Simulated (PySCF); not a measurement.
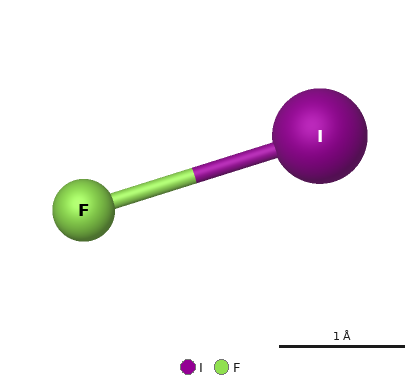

A diatomic species, drawn at its MP2/3-21G bond length. The species is neutral and a spin singlet. Program: PySCF 2.14.0; non-relativistic.

Give the equilibrium distance, the harmonic wavenumber and the dissociation energy to ground-configuration atoms with B2PLYP/3-21G; CCSD(T)/3-21G; HF/3-21G; HSE06/3-21G; MP2/3-21G; PBE/3-21G; PBE0/3-21G; r2SCAN/3-21G.

The species is IF.

```csv
level,r_e (Å),ω_e (cm⁻¹),D_e (eV)
B2PLYP/3-21G,1.993,571,2.00
CCSD(T)/3-21G,2.004,529,1.67
HF/3-21G,1.930,684,0.12
HSE06/3-21G,1.985,590,2.20
MP2/3-21G,1.987,576,1.68
PBE/3-21G,2.021,544,2.71
PBE0/3-21G,1.981,596,2.19
r2SCAN/3-21G,2.000,569,2.30
```
